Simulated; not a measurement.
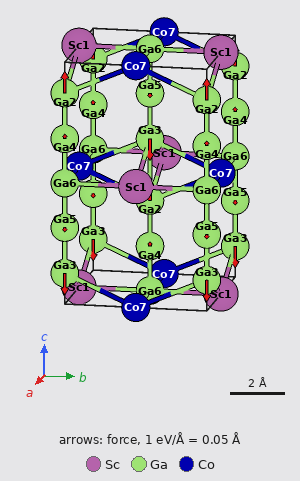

Starting geometry of crystalline ScGa5Co (a generated structure, set up in Immm) (coarse preliminary run) with the computed forces as red arrows. Style: ball-and-stick. Shown: the conventional cell (2 times the calculation's cell), slightly off an axis. Lengths and directions refer to the drawn axes.

These are results of DFT PBE, scalar-relativistic, plane waves, PAW, not measurements.

Input
```yaml
crystal:
  lattice:
    - [-2.68823471, 2.72091722, 4.67967422]
    - [2.68823471, -2.72091722, 4.67967422]
    - [2.68823471, 2.72091722, -4.67967422]
  atoms:
    - { symbol: Sc, position: [0.0, 0.5, 0.5] }
    - { symbol: Ga, position: [0.87256099, 0.87256099, 0.0] }
    - { symbol: Ga, position: [0.12743901, 0.12743901, 0.0] }
    - { symbol: Ga, position: [0.68381685, 0.68381685, 0.0] }
    - { symbol: Ga, position: [0.31618315, 0.31618315, 0.0] }
    - { symbol: Ga, position: [0.5, 0.5, 0.0] }
    - { symbol: Co, position: [0.5, 0.0, 0.5], spin: 3.0 }
basis:
  ecutwfc: 420
kpoints:
  mp_grid: { grid: [4, 4, 4] }
hamiltonian:
  xc: pbe
scf:
  occupations: { method: gaussian, width: 0.1 }
  lower_state_search: "off"
output:
  forces: true
  stress: true
  eigenvalues: true
  populations: true
magnetization:
  spin_polarized: true
relax:
  adjacent_minimum: "off"
  f_tol: 0.04
  max_steps: 70
  cell: { stress_tol: 0.4 }
```

Launched with:
```bash
dft run input.yaml --threads 4 --pin off --max-ram 8192MiB --backend cpu --events-out ev --progress --plain --runs-dir out
```

Q: Is this structure relaxed? If not, where do the atoms go?

A: It isn't relaxed: the largest force vector, on Ga atoms, is 17.48 eV/Å. The atoms end up moving mostly along the starting forces (cosine between the two patterns 0.95). The largest moves relative to the cell, 0.083 Å, are those of Ga2 and Ga3. Ga3 goes along −c. Co and Sc stay in place. Cell: a 5.376 → 4.566 Å (−15.1 %), b 5.442 → 4.914 Å (−9.7 %), c 9.359 → 13.283 Å (+41.9 %). Volume +8.8 %. Some distances before and after: Ga2–Ga3 2.385 → 3.220 Å, Ga2–Ga4 1.767 → 2.540 Å, Ga4–Ga6 1.720 → 2.491 Å, Ga6–Co7 2.688 → 2.283 Å. Bonds break: Ga2–Ga3 (2.39 → 3.22 Å). Among the angles between lasting bonds that change: Ga2–Sc1–Ga2 132.1° → 109.6°, Sc1–Ga2–Sc1 132.1° → 109.6°, Ga2–Co7–Ga2 132.7° → 113.5°. The space group stays Immm (No. 71). The energy falls by 2419 meV per atom in 13 accepted moves (15 points after the start). The largest force component goes from 17 to 0.028 eV/Å. The pressure goes from 49.11 to 0.17 GPa. At 2 points the geometry stayed and the basis and grid were re-selected for the new cell (energy shift of 69.2 meV per atom at most each time). The run may lie on a higher electronic state than the lowest, so the end point isn't shown to be the ground-state structure.

Run time: the PBE cell relaxation behind this (7 atoms in its input) took 2.2 min of wall time on 4 threads of Arm Neoverse V2, with a peak memory of 0.78 GiB. The host was shared with other jobs. The program was a development build.
